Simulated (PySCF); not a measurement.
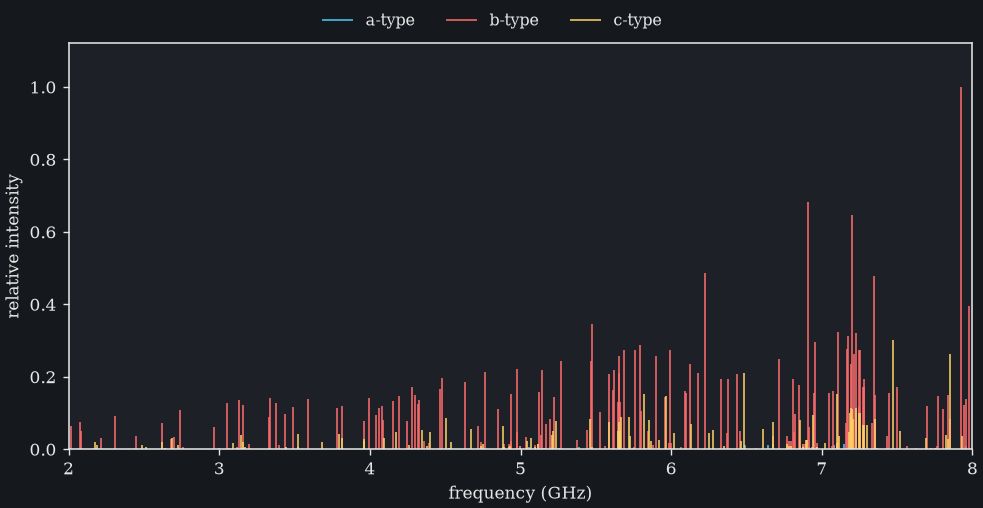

C₅H₇F₂NOSi, SMILES N#C[C@]1(C(F)F)CO[SiH2]C1. Simulated rotational absorption lines between 2 and 8 GHz at 3 K: rigid rotor with the equilibrium constants and dipole of one optimised conformer (PBE0-D3(BJ)/def2-SVP, PySCF 2.14.0), commonest isotopes; no centrifugal distortion, hyperfine structure, internal rotation or nuclear-spin weights; lines within 1 MHz of each other are summed. Lines of different type are drawn apart.

Question: What are the rotational constants, and what kind of rotor is it?

Answer: Rotational constants A, B, C = 1.674, 0.9435, 0.7746 GHz; Ray's κ = −0.62, an asymmetric top on the prolate side.

Question: Which dipole components drive the lines?

Answer:
|μa|, |μb|, |μc| = 0.33, 2.82, 1.95 D; b-type lines carry 81 % of the intensity in this range.

Note: coarse grid, loose stop and no frequency check, small forces are noise and the end may be a saddle.

Cost: the PBE0-D3(BJ)/def2-SVP geometry optimisation behind this (17 atoms in its input) needed 3.9 min of wall time on one thread of Arm Neoverse N1, with a peak memory of 0.76 GiB. The host was shared with other jobs.
